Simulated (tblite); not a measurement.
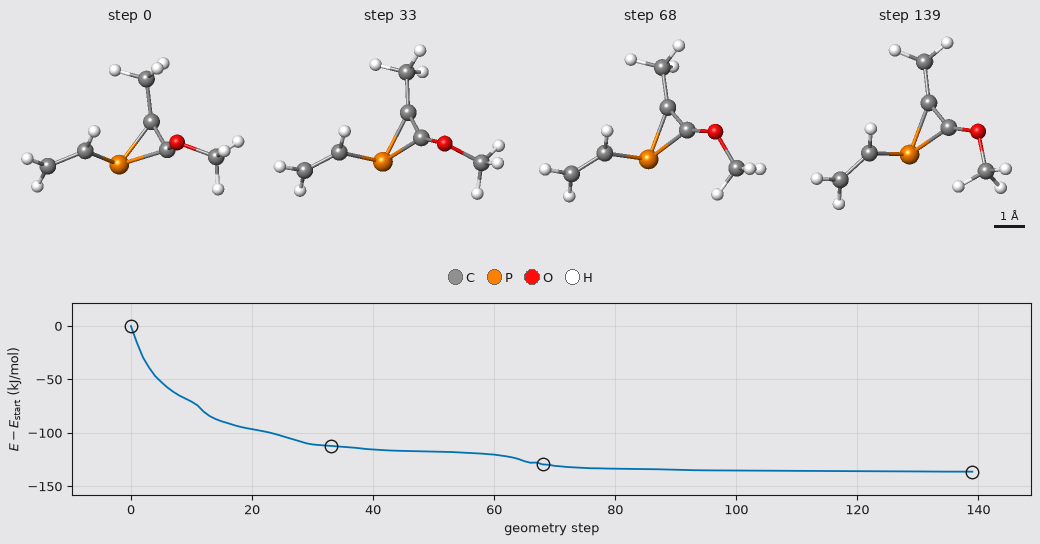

Frames of a relaxation of C$_{6}$H$_{9}$OP, marked on the history of the run. The picture is a ball-and-stick view, seen at a tilt.

The calculation used tblite 0.8.0, GFN2-xTB geometry optimisation, gas phase. 

> What happens along the run?

The atom that moves furthest after the best rigid fit is an H atom (1.66 Å). Largest moves by element: H 1.66 Å, C 0.82 Å, O 0.80 Å, P 0.52 Å. Among the contacts that change: C–P 1.797 → 1.855 Å, C–O 1.365 → 1.327 Å, C–C 1.355 → 1.325 Å, C–C 1.450 → 1.473 Å. Among the angles between lasting bonds that change: C–C–O 121.9° → 146.1°, C–C–C 133.5° → 147.6°, P–C–O 131.1° → 144.1°. The energy falls by 136.2 kJ/mol in 139 geometry steps. From step 0 to 33: a C atom moves most (0.81 Å), energy −112.1 kJ/mol. From step 33 to 68: an H atom moves most (0.78 Å), energy −17.3 kJ/mol. From step 68 to 139: an H atom moves most (0.86 Å), energy −6.79 kJ/mol.

```tsv
step	E − E(0), kJ/mol
0	0.00
1	-15.74
2	-29.42
3	-38.88
4	-46.77
5	-52.30
6	-57.34
7	-61.51
8	-65.03
9	-67.88
10	-70.66
17	-92.63
24	-101.27
30	-110.75
37	-113.85
44	-116.67
51	-117.49
58	-119.35
64	-124.34
71	-131.26
78	-133.26
85	-133.76
91	-134.54
98	-135.12
105	-135.31
112	-135.51
119	-135.73
125	-135.77
132	-136.13
139	-136.23
```
